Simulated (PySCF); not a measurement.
```xyz
14
charge 0, multiplicity 1
C     2.1224    0.1202    0.0835
C     0.6297    0.2470    0.0426
C     0.0015    1.4867   -0.1102
C    -1.3898    1.5460   -0.1716
N    -2.1792    0.4784   -0.0910
C    -1.5855   -0.7032    0.0574
C    -0.2044   -0.8722    0.1301
H     2.5216   -0.0570   -0.9290
H     2.5949    1.0355    0.4671
H     2.4375   -0.7252    0.7118
H     0.5914    2.4045   -0.1783
H    -1.8897    2.5148   -0.2896
H    -2.2463   -1.5756    0.1264
H     0.2184   -1.8724    0.2570
```

Work out the structure from the coordinates.

It has 14 atoms: 6 carbon, 7 hydrogen and 1 nitrogen (C6H7N). Its SMILES string is `Cc1ccncc1`. Independent rings (smallest set): 1 of 6 members, 1 of them aromatic. Coordination: 1 C tetrahedral; 5 C trigonal planar; 1 N bent.

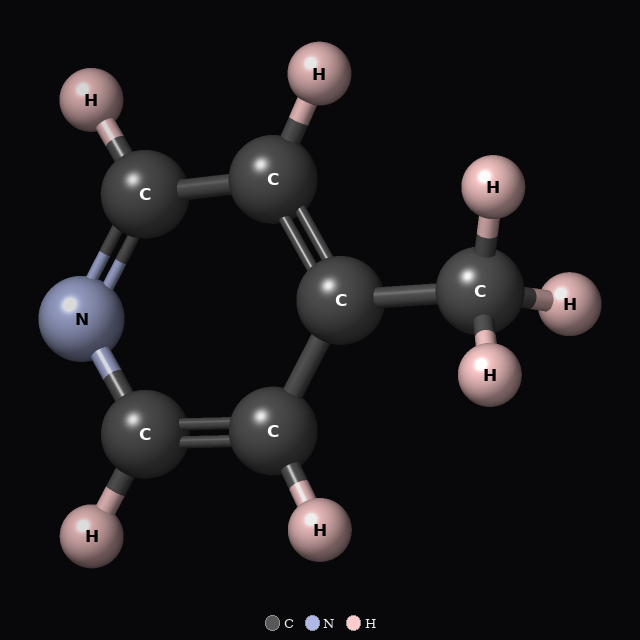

Source: calculation with PySCF.

Timing: the WP04/pcSseg-1 NMR shielding run behind this (14 atoms in its input) took 23 s of wall time on one thread of Arm Neoverse N1, with a peak memory of 0.85 GiB. The host was shared, so the time is rough.
